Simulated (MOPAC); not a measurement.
Energy and gradient calculation of CuF₂

System: CuF₂, multiplicity 2.
Method: PM6, unrestricted (MOPAC 23.2.5).

The geometry comes from this level: GFN2-xTB.

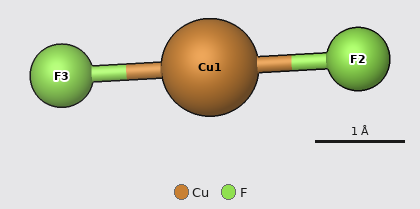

**Figure 1.** The input geometry (ball-and-stick view, seen at a tilt; atoms are numbered from 1 in the order of the input). Sticks mark near contacts.

**Summary**

```tsv
quantity	value
outcome	converged
total energy	−58.824859 hartree
dispersion energy	0.000000 hartree
heat of formation	−61.29 kcal/mol
basis functions	17
largest force	3.980 eV/Å
⟨S²⟩	0.750
dipole moment	0.01 D
hardware	1 thread of Arm Neoverse N1, 98 GiB of memory available, shared host
peak memory	0.12 GiB
```

**Notes**

MOPAC's energies along a path are heats of formation.

**Input file (calc.mop)**
```
PM6 BONDS DISP GRADIENTS 1SCF AUX(PRECISION=9) THREADS=1
PM6 gradient
[F][Cu][F]
Cu     0.000170 +1     0.000100 +1    -0.000210 +1
F     -0.016560 +1    -0.020420 +1     1.700130 +1
F      0.016390 +1     0.020320 +1    -1.699920 +1
```

Launched with:
```bash
mopac calc.mop
```

**Output**
```
MOPAC v23.2.5
PM6 CALCULATION RESULTS

 *  PM6        - The PM6 Hamiltonian to be used
 *  1SCF       - DO 1 SCF AND THEN STOP
 *  THREADS=1  - MULTI-THREADING NOT USED
 *  AUX        - OUTPUT AUXILIARY INFORMATION
 *  GRADIENTS  - ALL GRADIENTS TO BE PRINTED
 *  DISP       - PRINT DISPERSION AND HYDROGEN BOND ENERGIES
 *  BONDS      - FINAL BOND-ORDER MATRIX TO BE PRINTED
PM6 BONDS DISP GRADIENTS 1SCF AUX(PRECISION=9) THREADS=1
 PM6 gradient
 [F][Cu][F]
   ATOM   CHEMICAL          X               Y               Z
  NUMBER   SYMBOL      (ANGSTROMS)     (ANGSTROMS)     (ANGSTROMS)

     1      Cu          0.00017000  *   0.00010000  *  -0.00021000  *
     2       F         -0.01656000  *  -0.02042000  *   1.70013000  *
     3       F          0.01639000  *   0.02032000  *  -1.69992000  *

          CARTESIAN COORDINATES

    NO.       ATOM           X           Y           Z

     1        Cu          0.0002      0.0001     -0.0002
     2         F         -0.0166     -0.0204      1.7001
     3         F          0.0164      0.0203     -1.6999

           Empirical Formula: Cu F2  =     3 atoms

      MOLECULAR POINT GROUP   :   D*h

          UHF CALCULATION, NO. OF ALPHA ELECTRONS =   13
                           NO. OF BETA  ELECTRONS =   12

 -------------------------------------------------------------------------------
 PM6 BONDS DISP GRADIENTS 1SCF AUX(PRECISION=9) THREADS=1
 PM6 gradient
 [F][Cu][F]

     1SCF WAS SPECIFIED, SO BFGS WAS NOT USED
     SCF FIELD WAS ACHIEVED

                              PM6 CALCULATION

          FINAL HEAT OF FORMATION =        -61.28950 KCAL/MOL =    -256.43526 KJ/MOL

          TOTAL ENERGY            =     -36913.15603 KCAL/MOL = ELECTRONIC ENERGY + CORE-CORE REPULSION
          ENERGY OF ATOMS         =      36851.86654 KCAL/MOL
                              SUM =        -61.28950 KCAL/MOL
          DISPERSION ENERGY       =          0.00000 KCAL/MOL
                              SUM =        -61.28950 KCAL/MOL = FINAL HEAT OF FORMATION

          TOTAL ENERGY            =      -1600.70595 EV
          ELECTRONIC ENERGY       =      -2841.99969 EV
          CORE-CORE REPULSION     =       1241.29374 EV
          COSMO AREA              =         72.47 SQUARE ANGSTROMS
          COSMO VOLUME            =         49.75 CUBIC ANGSTROMS

          GRADIENT NORM           =        129.72683          =       74.89782 PER ATOM
          IONIZATION POTENTIAL    =         12.128212 EV
          ALPHA SOMO LUMO (EV)    =        -12.297  0.245
          BETA  SOMO LUMO (EV)    =        -12.128 -2.412
          NO. OF ALPHA ELECTRONS  =         13
          NO. OF BETA  ELECTRONS  =         12
          MOLECULAR WEIGHT        =        101.5428         POINT GROUP:  D*h

          MOLECULAR DIMENSIONS (Angstroms)

            Atom       Atom       Distance
            F     3    F     2     3.40045
           Cu     1    F     2     0.00029
            F     3   Cu     1     0.00000

          SCF CALCULATIONS        =          1

          WALL-CLOCK TIME         =      0.016 SECONDS
          COMPUTATION TIME        =      0.012 SECONDS

          LARGEST ATOMIC GRADIENTS

          Atom     Label                     Cartesian Gradients           Cartesian Coordinates       |Gradient|
                                           X          Y          Z        X          Y          Z

             2       F                  -0.920     -1.117     91.774   -0.01656   -0.02042    1.70013     91.785
             3       F                   0.858      1.081    -91.666    0.01639    0.02032   -1.69992     91.676
             1      Cu                   0.062      0.036     -0.108    0.00017    0.00010   -0.00021      0.130

       FINAL  POINT  AND  DERIVATIVES

   PARAMETER     ATOM    TYPE            VALUE        GRADIENT
      1          1 Cu    CARTESIAN X     0.000170      0.061514  KCAL/ANGSTROM
      2          1 Cu    CARTESIAN Y     0.000100      0.036223  KCAL/ANGSTROM
      3          1 Cu    CARTESIAN Z    -0.000210     -0.108313  KCAL/ANGSTROM
      4          2  F    CARTESIAN X    -0.016560     -0.919622  KCAL/ANGSTROM
      5          2  F    CARTESIAN Y    -0.020420     -1.117119  KCAL/ANGSTROM
      6          2  F    CARTESIAN Z     1.700130     91.773919  KCAL/ANGSTROM
      7          3  F    CARTESIAN X     0.016390      0.858108  KCAL/ANGSTROM
      8          3  F    CARTESIAN Y     0.020320      1.080896  KCAL/ANGSTROM
      9          3  F    CARTESIAN Z    -1.699920    -91.665606  KCAL/ANGSTROM

   ATOM   CHEMICAL          X               Y               Z
  NUMBER   SYMBOL      (ANGSTROMS)     (ANGSTROMS)     (ANGSTROMS)

     1      Cu          0.00017000  *   0.00010000  *  -0.00021000  *
     2       F         -0.01656000  *  -0.02042000  *   1.70013000  *
     3       F          0.01639000  *   0.02032000  *  -1.69992000  *

                             CARTESIAN COORDINATES

   1   Cu        0.000170000     0.000100000    -0.000210000
   2    F       -0.016560000    -0.020420000     1.700130000
   3    F        0.016390000     0.020320000    -1.699920000

           Empirical Formula: Cu F2  =     3 atoms

      MOLECULAR POINT GROUP   :   D*h

          ALPHA EIGENVALUES
 -38.39436 -37.39688 -17.66214 -15.89231 -15.89231 -14.82117 -14.82117 -14.44333
 -14.44333 -13.07371 -13.07371 -12.75714 -12.29674   0.24494 119.91973 119.91973
 121.07372

           BETA EIGENVALUES
 -38.27315 -37.29581 -17.12807 -15.60654 -15.60654 -14.50832 -14.50832 -13.03383
 -13.03383 -12.71511 -12.71511 -12.12821  -2.41210   0.97413 121.31361 122.03174
 122.03174

              NET ATOMIC CHARGES AND DIPOLE CONTRIBUTIONS

  ATOM NO.   TYPE          CHARGE      No. of ELECS.   s-Pop       p-Pop       d-Pop
    1         Cu           1.212374        9.7876     0.63329     0.00241     9.15193
    2          F          -0.606468        7.6065     1.98319     5.62328
    3          F          -0.605906        7.6059     1.98316     5.62274
 DIPOLE           X         Y         Z       TOTAL
 POINT-CHG.     0.002     0.001    -0.006     0.007
 HYBRID        -0.000    -0.000     0.000     0.000
 SUM            0.002     0.001    -0.006     0.006

          ATOMIC ORBITAL ELECTRON POPULATIONS

     Atom    s        px        py        pz      x^2-y^2     xz        z^2       yz        xy
    1 Cu   0.63329   0.00006   0.00006   0.00229   2.00000   1.99976   1.15253   1.99963   2.00000
    2  F   1.98319   1.99993   1.99992   1.62343
    3  F   1.98316   1.99994   1.99992   1.62289

                    (SZ)    =    0.500000
                    (S**2)  =    0.750051

          ATOMIC ORBITAL SPIN POPULATIONS

    Atom   Total    s     px     py     pz   x^2-y^2  xz     z^2    yz     xy
         Atomic
    1 Cu  0.9254  0.436  0.000  0.000  0.000  0.000  0.000  0.489  0.000  0.000
    2  F  0.0371  0.001  0.000  0.000  0.036
    3  F  0.0375  0.001  0.000  0.000  0.036

          BONDING CONTRIBUTION OF EACH ALPHA M.O.

  0.0685  0.0178  0.4588  0.0000  0.0000  0.0000  0.0000  0.0001  0.0001  0.0000
  0.0000  0.1606  0.3406 -1.0421 -0.0001 -0.0001 -0.0042

          BONDING CONTRIBUTION OF EACH BETA  M.O.

  0.0721  0.0204  0.6911  0.0000  0.0000  0.0001  0.0001  0.0000  0.0000  0.0000
  0.0000  0.4125 -0.4901 -0.7019 -0.0041 -0.0001 -0.0001

            (VALENCIES)   BOND ORDERS

     1 Cu     (1.818)     3  F 0.449     2  F 0.449

     2  F     (0.637)     1 Cu 0.449     3  F 0.149

     3  F     (0.638)     1 Cu 0.449     2  F 0.149

 *                    *
 * JOB ENDED NORMALLY *
 *                    *

 TOTAL JOB TIME:             0.02 SECONDS

 == MOPAC DONE ==
```
